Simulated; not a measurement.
A series of calculations on BH4SCl

**1. Relaxation**

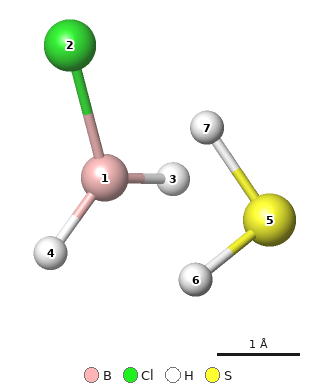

This is the input geometry for a relaxation of BH4SCl. Style: ball-and-stick. Shown from a free direction.

The run was meant to prepare an end point of a later path (reaction) calculation, from a guessed geometry; whether the relaxed structure still is that end point isn't judged here.

Computed with an electronic-structure code, RKS PBE0/def2-SVP.

The input:
```yaml
crystal:
  periodic: [false, false, false]
  atoms:
    - { symbol: B, position_ang: [0.034315, 0.287147, 0.055555] }
    - { symbol: Cl, position_ang: [-0.138827, 0.606776, 1.843283] }
    - { symbol: H, position_ang: [1.135101, 0.391059, -0.406646] }
    - { symbol: H, position_ang: [-0.983709, 0.09967, -0.557301] }
    - { symbol: S, position_ang: [0.347158, -2.741615, 0.543208] }
    - { symbol: H, position_ang: [-0.958848, -2.937266, 0.259809] }
    - { symbol: H, position_ang: [0.04701, -1.954671, 1.635492] }
basis:
  gaussian: { orbitals: def2-SVP }
hamiltonian:
  xc: pbe0
relax:
  f_tol: 0.03
  max_steps: 50
```

Launched with:
```bash
dft run input.yaml --threads 1 --pin off --max-ram 2048MiB --backend cpu --events-out ev --progress --plain --runs-dir out
```

> Predict the outcome.

Over 10 geometry steps the energy falls by 39.1 kJ/mol. Largest force component: 1.2 eV/Å at the start, 0.014 eV/Å at the end. The largest move after the best rigid fit is that of H7, 0.80 Å. By element the largest moves are H 0.80 Å, S 0.73 Å, Cl 0.49 Å, B 0.39 Å. Among the contacts that change: B1–S5 3.084 → 2.041 Å, Cl2–S5 3.625 → 3.118 Å, S5–H7 1.379 → 1.354 Å, B1–H3 1.198 → 1.213 Å. New bonds form, among them: B1–S5 (3.08 → 2.04 Å). Bond angles that change, for instance: H3–B1–H4 126.5° → 116.3°. Cost: 8.9 s on 1 thread of AMD EPYC 9R45 96-Core Processor (Zen 5), with other jobs on the host, peak memory 0.16 GiB.

The structure at the end:

```xyz
7

B    -0.0051   -0.0966    0.1262
Cl   -0.6096    0.5009    1.7416
H     1.1560    0.1575   -0.1162
H    -0.7865    0.0268   -0.7933
S     0.0988   -2.1325    0.2295
H    -1.1089   -2.4149    0.7728
H     0.7375   -2.2902    1.4129
```

The end point in the same view:

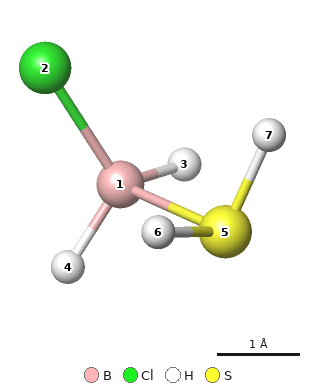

Limits of the set-up: the start holds two separate molecules, 2.6 Å apart at their closest, whose relative position is a soft coordinate and is computed without a dispersion correction.

**2. Relaxation**

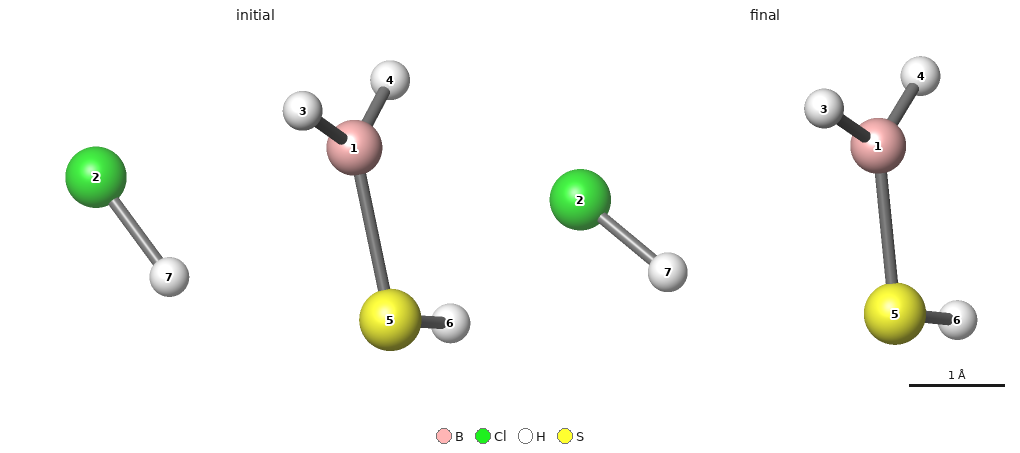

The structure of BH4SCl before (left) and after (right) a relaxation, at one scale.

Style: ball-and-stick. Shown at a tilt.

The run was meant to prepare an end point of a later path (reaction) calculation, from a guessed geometry; whether the relaxed structure still is that end point isn't judged here.

Level of theory: RKS PBE0/def2-SVP. Set-up: no spin polarisation; force threshold 0.03 eV/Å; at most 50 steps.

> Describe what moved and what it gained.

The largest move after the best rigid fit is that of Cl2, 0.41 Å. Largest moves by element: Cl 0.41 Å, H 0.25 Å, B 0.16 Å, S 0.09 Å. Among the contacts that change: B1–S5 1.852 → 1.780 Å, Cl2–H7 1.331 → 1.292 Å. Over 9 accepted moves (11 points after the start) the energy falls by 0.085 eV. The largest force component goes from 1.1 to 0.024 eV/Å. The line search rejected the trial steps at points 3, 9 of the run, counted from 0. The run took 9.4 s on 1 thread of AMD EPYC 9R45 96-Core Processor (Zen 5), with other jobs on the host, peak memory 0.16 GiB.

Limits of the set-up: the start holds two separate molecules, 2.6 Å apart at their closest, whose relative position is a soft coordinate and is computed without a dispersion correction.

**3. Path**

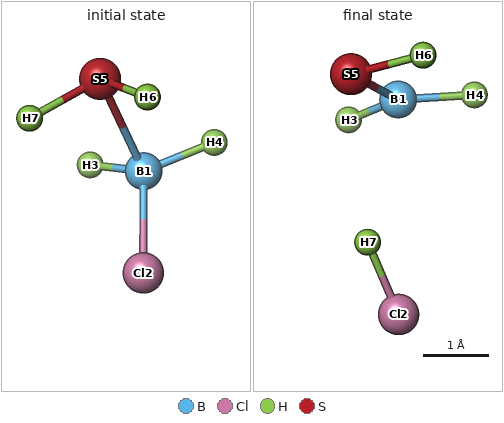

The two relaxed end points of a path for BH4SCl. Style: ball-and-stick. Shown from a free direction.

All numbers below come from RKS PBE0/def2-SVP.

Run with 7 movable images; climbing image; force threshold 0.03 eV/Å; iteration limit 60.

Start:
```xyz
7

B     0.0200   -0.1054    0.1125
Cl   -0.6175    0.5361    1.6981
H     1.1920    0.1220   -0.1022
H    -0.7330    0.0137   -0.8309
S     0.0819   -2.1404    0.2591
H    -1.1456   -2.3891    0.7738
H     0.6844   -2.2858    1.4629
```

End:
```xyz
7

B     0.1426   -0.5771   -0.5119
Cl   -0.1428    0.1560    2.9787
H     1.2007   -0.0068   -0.5558
H    -0.8964   -0.0646   -0.8317
S     0.2068   -2.2690    0.0380
H    -1.1103   -2.5722   -0.0354
H     0.0816   -0.9152    2.2915
```

Q: What barrier does the band find between them, and by what path?

A: The highest point, image 5, lies 18.1 kcal/mol above the start and 10.0 kcal/mol above the end; the end is at +8.1 kcal/mol relative to the start. Breaking: B1–Cl2 (1.83 → 2.13 at the top → 3.58 Å), S5–H7 (1.35 → 1.76 at the top → 2.63 Å). Forming: Cl2–H7 (3.12 → 1.47 at the top → 1.29 Å). The band is converged. At the top, the vibrational analysis gives one imaginary mode (607i cm⁻¹), as a transition state must have.

Energies of the converged images:

```
image  path (Å)  E (kcal/mol)
    0      0.00           0.0
    1      0.37           0.4
    2      0.74           1.6
    3      1.11           4.4
    4      1.49          11.4
    5      1.86          18.1
    6      2.35          12.2
    7      2.85           8.6
    8      3.34           8.1
```

The geometry at the top of the path:

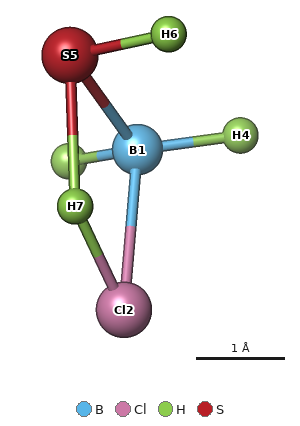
